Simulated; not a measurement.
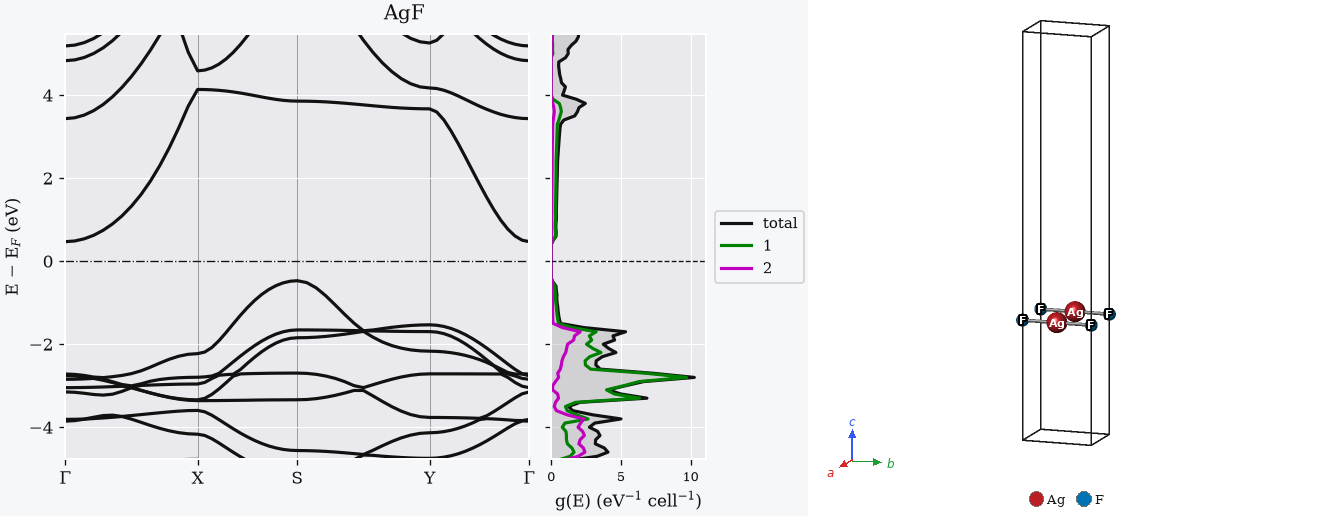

Band structure and density of states, beside the structure. Energies are counted from the Fermi level. The partial curves are projected on Löwdin-orthogonalised atomic shells; they sum to less than the total at higher energies, where shells without a projector contribute.

System: AgF (sheet), 2 atoms in the cell.

Method: DFT PBE, scalar-relativistic, plane waves, PAW, no spin polarisation, 10×8×1 k mesh, 420 eV cutoff.

The numbered curves are projections. Which is which? The candidates: Ag, F.

Answer. 1 is Ag; 2 is F.

What does the band structure say about the gap?

Answer. The material is gapped. The gap along this path is 0.94 eV and indirect, from the valence-band top at S to the conduction-band bottom at Γ; the smallest direct gap is 3.19 eV, at Γ.

The structure is an invented one, so it need not be a known or stable phase.

Run time: the PBE single point behind this (2 atoms in its input) needed 79 s of wall time on one thread of Arm Neoverse N1, with a peak memory of 0.54 GiB. The host was shared with other jobs. The program was a development build.
